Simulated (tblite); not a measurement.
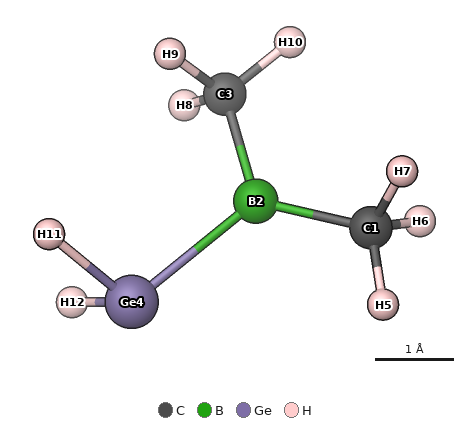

**Figure 1.** The input geometry (ball-and-stick view, seen at a tilt; atoms are numbered from 1 in the order of the input). Sticks mark near contacts. Bond lengths as drawn: B–C 1.56 to 1.57 Å, B–Ge 2.09 Å, C–H 1.09 Å and Ge–H 1.56 Å.

# Run report: C$_{2}$H$_{8}$BGe, geometry relaxation (part 1 of 2)

C$_{2}$H$_{8}$BGe, multiplicity 2, SMILES C[B](C)[GeH2], computed with IPEA1-xTB, R-SCC, ALPB solvent furane (tblite 0.8.0).

The geometry comes from this level: GFN2-xTB.

The program's output:
```
step      energy/Eh       max grad     grad norm
   0    -13.076610442    1.986e-02    4.963e-02
   1    -13.078597693    1.236e-02    3.157e-02
   2    -13.080073778    5.768e-03    1.255e-02
   3    -13.080218764    5.468e-03    1.119e-02
   4    -13.080478792    4.648e-03    9.073e-03
   5    -13.080857346    2.616e-03    6.090e-03
   6    -13.080983791    2.158e-03    5.045e-03
   7    -13.081008083    1.568e-03    4.104e-03
   8    -13.081043243    8.484e-04    2.790e-03
   9    -13.081061357    1.171e-03    2.587e-03
  10    -13.081069224    8.479e-04    2.097e-03
  11    -13.081075520    5.612e-04    1.365e-03
  12    -13.081078426    6.364e-04    1.269e-03
  13    -13.081081785    8.632e-04    1.442e-03
  14    -13.081085487    7.324e-04    1.476e-03
  15    -13.081088751    4.168e-04    1.141e-03
  16    -13.081090515    2.721e-04    7.573e-04
converged: True - Optimization terminated successfully.
final geometry (angstrom)
C     -0.293964     1.681068    -0.465519
B     -0.140276     0.139269    -0.148854
C      0.918038    -0.393505     0.943161
Ge    -1.198884    -1.407245    -1.028276
H     -1.046306     1.961191    -1.219490
H     -0.527258     2.254524     0.445393
H      0.664273     2.110380    -0.799725
H      0.436860    -0.988676     1.738788
H      1.655653    -1.085383     0.500066
H      1.477553     0.412130     1.429779
H     -0.185980    -2.431695    -1.489190
H     -1.759808    -2.251857     0.093967
total energy: -34344.39791342 kJ/mol
HOMO -11.1056 eV
LUMO -8.8102 eV, gap 2.2954 eV
Dipole moment: 4.9006 D, components 2.6933 3.4234 2.2455
Charges: C1=-0.0783 B2=+0.0343 C3=-0.0615 Ge4=-0.4469 H5=+0.0627 H6=+0.0848 H7=+0.0860 H8=+0.0865 H9=+0.0873 H10=+0.0744 H11=+0.0352 H12=+0.0354
```

Trajectory as extended XYZ (Å, eV, eV/Å), 17 frames, from step=0 to step=16:
```
12
Properties=species:S:1:pos:R:3:forces:R:3 step=0 energy=-355.83270
C    -0.2782    1.6595   -0.4492   -0.1315  -0.1304  -0.0847
B    -0.1192    0.1386   -0.1290   -0.7641  -0.0142  -0.7577
C     0.9113   -0.3719    0.9340    0.2722  -0.1479   0.3027
Ge   -1.2234   -1.3682   -1.0564    0.6335  -1.0215   0.7367
H    -1.0318    1.8940   -1.1992   -0.3544   0.3602  -0.3830
H    -0.5279    2.2181    0.4543   -0.0283   0.3359   0.2810
H     0.6694    2.0765   -0.7941    0.3249   0.2940  -0.0856
H     0.4104   -0.9569    1.7060   -0.0686  -0.3918   0.4996
H     1.6259   -1.0552    0.4738    0.4605  -0.4313  -0.0523
H     1.4767    0.4178    1.4277    0.1054   0.1939   0.0884
H    -0.1581   -2.4171   -1.4886   -0.6619   0.5283   0.1680
H    -1.7552   -2.2350    0.1208    0.2124   0.4248  -0.7132
12
Properties=species:S:1:pos:R:3:forces:R:3 step=1 energy=-355.88677
C    -0.2796    1.6582   -0.4501   -0.1404   0.1891  -0.1490
B    -0.1271    0.1384   -0.1368   -0.4209  -0.1868  -0.3995
C     0.9141   -0.3734    0.9371    0.0874  -0.1945   0.1091
Ge   -1.2169   -1.3787   -1.0488    0.4276  -0.6354   0.4897
H    -1.0354    1.8977   -1.2031   -0.2132   0.3262  -0.2422
H    -0.5282    2.2216    0.4572    0.0194   0.2063   0.0988
H     0.6727    2.0795   -0.7950    0.1188   0.1872  -0.0118
H     0.4097   -0.9609    1.7111    0.0205  -0.2772   0.3615
H     1.6306   -1.0596    0.4733    0.3276  -0.2942   0.0332
H     1.4778    0.4198    1.4286    0.0796   0.1416   0.0682
H    -0.1649   -2.4117   -1.4869   -0.4249   0.3014   0.0954
H    -1.7530   -2.2306    0.1135    0.1184   0.2362  -0.4532
12
Properties=species:S:1:pos:R:3:forces:R:3 step=2 energy=-355.92694
C    -0.2836    1.6629   -0.4542   -0.0918   0.1891  -0.1131
B    -0.1398    0.1335   -0.1489    0.0420  -0.0435   0.0449
C     0.9170   -0.3789    0.9406   -0.0198  -0.1337  -0.0081
Ge   -1.2042   -1.3977   -1.0343    0.0058   0.1248  -0.0093
H    -1.0418    1.9071   -1.2104   -0.0579   0.2966  -0.0882
H    -0.5277    2.2277    0.4604    0.0527   0.0658  -0.1130
H     0.6766    2.0851   -0.7955   -0.1091   0.0765   0.0466
H     0.4101   -0.9691    1.7217    0.1587  -0.0947   0.1209
H     1.6403   -1.0683    0.4740    0.1062  -0.0842   0.1600
H     1.4801    0.4239    1.4306   -0.0602  -0.0794  -0.0508
H    -0.1775   -2.4026   -1.4840    0.0662  -0.1681  -0.0730
H    -1.7494   -2.2235    0.1000   -0.0928  -0.1492   0.0832
12
Properties=species:S:1:pos:R:3:forces:R:3 step=3 energy=-355.93088
C    -0.2847    1.6649   -0.4555   -0.0849   0.1008  -0.0932
B    -0.1402    0.1329   -0.1493    0.0539   0.0256   0.0502
C     0.9170   -0.3805    0.9409   -0.0183  -0.1151  -0.0067
Ge   -1.2034   -1.3976   -1.0335   -0.0113   0.0885  -0.0218
H    -1.0429    1.9107   -1.2117   -0.0453   0.2812  -0.0742
H    -0.5272    2.2288    0.4595    0.0396   0.0733  -0.0997
H     0.6758    2.0863   -0.7951   -0.0925   0.0825   0.0312
H     0.4117   -0.9706    1.7236    0.1562  -0.0839   0.1013
H     1.6420   -1.0697    0.4757    0.0896  -0.0737   0.1563
H     1.4796    0.4234    1.4302   -0.0607  -0.0843  -0.0509
H    -0.1776   -2.4037   -1.4846    0.0581  -0.1562  -0.0659
H    -1.7502   -2.2246    0.1000   -0.0844  -0.1388   0.0735
12
Properties=species:S:1:pos:R:3:forces:R:3 step=4 energy=-355.93796
C    -0.2872    1.6678   -0.4582   -0.0641   0.0191  -0.0611
B    -0.1406    0.1330   -0.1497    0.0597   0.0803   0.0520
C     0.9171   -0.3839    0.9413   -0.0167  -0.0775  -0.0076
Ge   -1.2022   -1.3975   -1.0323   -0.0271   0.0216  -0.0295
H    -1.0448    1.9185   -1.2145   -0.0171   0.2390  -0.0421
H    -0.5262    2.2313    0.4575    0.0178   0.0749  -0.0844
H     0.6741    2.0889   -0.7944   -0.0747   0.0815   0.0080
H     0.4155   -0.9736    1.7274    0.1419  -0.0664   0.0678
H     1.6453   -1.0726    0.4795    0.0604  -0.0570   0.1410
H     1.4784    0.4218    1.4291   -0.0514  -0.0810  -0.0419
H    -0.1777   -2.4065   -1.4858    0.0335  -0.1236  -0.0473
H    -1.7518   -2.2271    0.1002   -0.0624  -0.1110   0.0451
12
Properties=species:S:1:pos:R:3:forces:R:3 step=5 energy=-355.94826
C    -0.2926    1.6730   -0.4639   -0.0125  -0.0615  -0.0004
B    -0.1409    0.1345   -0.1502    0.0482   0.1059   0.0417
C     0.9171   -0.3911    0.9421   -0.0108  -0.0056  -0.0088
Ge   -1.1999   -1.3984   -1.0300   -0.0446  -0.0793  -0.0352
H    -1.0487    1.9367   -1.2202    0.0414   0.1345   0.0267
H    -0.5242    2.2373    0.4529   -0.0239   0.0654  -0.0582
H     0.6700    2.0952   -0.7932   -0.0480   0.0661  -0.0338
H     0.4244   -0.9803    1.7354    0.1008  -0.0295  -0.0013
H     1.6525   -1.0789    0.4885   -0.0008  -0.0214   0.0985
H     1.4755    0.4178    1.4268   -0.0202  -0.0586  -0.0126
H    -0.1779   -2.4127   -1.4886   -0.0121  -0.0594  -0.0090
H    -1.7554   -2.2329    0.1006   -0.0176  -0.0566  -0.0076
12
Properties=species:S:1:pos:R:3:forces:R:3 step=6 energy=-355.95170
C    -0.2969    1.6766   -0.4683    0.0315  -0.0638   0.0405
B    -0.1407    0.1366   -0.1502    0.0145   0.0568   0.0161
C     0.9170   -0.3967    0.9426   -0.0040   0.0428  -0.0082
Ge   -1.1985   -1.4004   -1.0285   -0.0415  -0.1110  -0.0289
H    -1.0510    1.9524   -1.2241    0.0762   0.0396   0.0715
H    -0.5231    2.2428    0.4485   -0.0519   0.0509  -0.0325
H     0.6663    2.1010   -0.7928   -0.0252   0.0457  -0.0601
H     0.4326   -0.9860    1.7416    0.0536  -0.0028  -0.0475
H     1.6581   -1.0841    0.4967   -0.0424   0.0034   0.0510
H     1.4731    0.4141    1.4249    0.0148  -0.0238   0.0191
H    -0.1785   -2.4182   -1.4908   -0.0389  -0.0170   0.0179
H    -1.7584   -2.2380    0.1005    0.0134  -0.0208  -0.0388
12
Properties=species:S:1:pos:R:3:forces:R:3 step=7 energy=-355.95236
C    -0.2973    1.6769   -0.4687    0.0372  -0.0366   0.0413
B    -0.1406    0.1373   -0.1500   -0.0030   0.0162   0.0026
C     0.9170   -0.3972    0.9426   -0.0031   0.0451  -0.0083
Ge   -1.1988   -1.4017   -1.0286   -0.0297  -0.0806  -0.0208
H    -1.0506    1.9554   -1.2240    0.0664   0.0207   0.0643
H    -0.5234    2.2442    0.4474   -0.0500   0.0455  -0.0212
H     0.6653    2.1024   -0.7933   -0.0160   0.0384  -0.0574
H     0.4345   -0.9869    1.7422    0.0351  -0.0025  -0.0438
H     1.6585   -1.0849    0.4986   -0.0393   0.0026   0.0330
H     1.4729    0.4132    1.4248    0.0242  -0.0086   0.0269
H    -0.1789   -2.4194   -1.4910   -0.0349  -0.0183   0.0179
H    -1.7588   -2.2392    0.1002    0.0130  -0.0219  -0.0344
12
Properties=species:S:1:pos:R:3:forces:R:3 step=8 energy=-355.95332
C    -0.2969    1.6767   -0.4682    0.0345   0.0155   0.0307
B    -0.1404    0.1381   -0.1497   -0.0269  -0.0436  -0.0168
C     0.9168   -0.3968    0.9424    0.0006   0.0347  -0.0044
Ge   -1.1996   -1.4042   -1.0292   -0.0066  -0.0123  -0.0060
H    -1.0489    1.9588   -1.2226    0.0348  -0.0004   0.0362
H    -0.5247    2.2465    0.4457   -0.0361   0.0350  -0.0005
H     0.6640    2.1045   -0.7949    0.0013   0.0258  -0.0424
H     0.4371   -0.9879    1.7418    0.0043  -0.0053  -0.0257
H     1.6582   -1.0857    0.5012   -0.0234  -0.0024   0.0031
H     1.4732    0.4122    1.4252    0.0327   0.0138   0.0325
H    -0.1799   -2.4210   -1.4909   -0.0201  -0.0295   0.0115
H    -1.7590   -2.2409    0.0993    0.0050  -0.0314  -0.0179
12
Properties=species:S:1:pos:R:3:forces:R:3 step=9 energy=-355.95381
C    -0.2959    1.6766   -0.4672    0.0215   0.0464   0.0144
B    -0.1406    0.1379   -0.1496   -0.0319  -0.0602  -0.0227
C     0.9167   -0.3957    0.9421    0.0065   0.0160   0.0034
Ge   -1.2004   -1.4062   -1.0298    0.0094   0.0343   0.0046
H    -1.0469    1.9605   -1.2208    0.0027  -0.0099   0.0061
H    -0.5263    2.2484    0.4447   -0.0167   0.0242   0.0142
H     0.6632    2.1061   -0.7968    0.0142   0.0149  -0.0223
H     0.4387   -0.9884    1.7408   -0.0168  -0.0064  -0.0071
H     1.6573   -1.0860    0.5028   -0.0066  -0.0050  -0.0179
H     1.4740    0.4118    1.4261    0.0291   0.0229   0.0274
H    -0.1809   -2.4225   -1.4906   -0.0076  -0.0386   0.0039
H    -1.7589   -2.2424    0.0985   -0.0039  -0.0387  -0.0042
12
Properties=species:S:1:pos:R:3:forces:R:3 step=10 energy=-355.95403
C    -0.2951    1.6768   -0.4665    0.0095   0.0436   0.0041
B    -0.1411    0.1373   -0.1499   -0.0190  -0.0358  -0.0141
C     0.9167   -0.3949    0.9420    0.0093   0.0039   0.0081
Ge   -1.2007   -1.4067   -1.0301    0.0121   0.0355   0.0074
H    -1.0459    1.9608   -1.2199   -0.0106  -0.0099  -0.0068
H    -0.5272    2.2494    0.4446   -0.0038   0.0172   0.0164
H     0.6631    2.1069   -0.7979    0.0163   0.0094  -0.0091
H     0.4391   -0.9886    1.7402   -0.0214  -0.0042   0.0002
H     1.6567   -1.0860    0.5030    0.0003  -0.0030  -0.0228
H     1.4747    0.4120    1.4269    0.0194   0.0177   0.0178
H    -0.1815   -2.4234   -1.4903   -0.0056  -0.0374   0.0011
H    -1.7589   -2.2434    0.0980   -0.0067  -0.0371  -0.0024
12
Properties=species:S:1:pos:R:3:forces:R:3 step=11 energy=-355.95420
C    -0.2944    1.6775   -0.4658   -0.0028   0.0239  -0.0042
B    -0.1417    0.1366   -0.1502    0.0050   0.0100   0.0037
C     0.9169   -0.3942    0.9421    0.0090  -0.0049   0.0096
Ge   -1.2008   -1.4068   -1.0302    0.0097   0.0138   0.0079
H    -1.0454    1.9609   -1.2192   -0.0156  -0.0073  -0.0120
H    -0.5280    2.2505    0.4448    0.0083   0.0095   0.0115
H     0.6633    2.1077   -0.7990    0.0121   0.0043   0.0034
H     0.4390   -0.9888    1.7396   -0.0190   0.0010   0.0025
H     1.6562   -1.0861    0.5029    0.0028   0.0024  -0.0212
H     1.4755    0.4124    1.4277    0.0057   0.0047   0.0050
H    -0.1820   -2.4247   -1.4901   -0.0092  -0.0287   0.0008
H    -1.7589   -2.2447    0.0975   -0.0060  -0.0289  -0.0071
```

Run time: the tblite run behind this (12 atoms in its input) took 0.72 s (wall time) on one thread of Arm Neoverse V1. The host was shared with other jobs, which can slow a run.
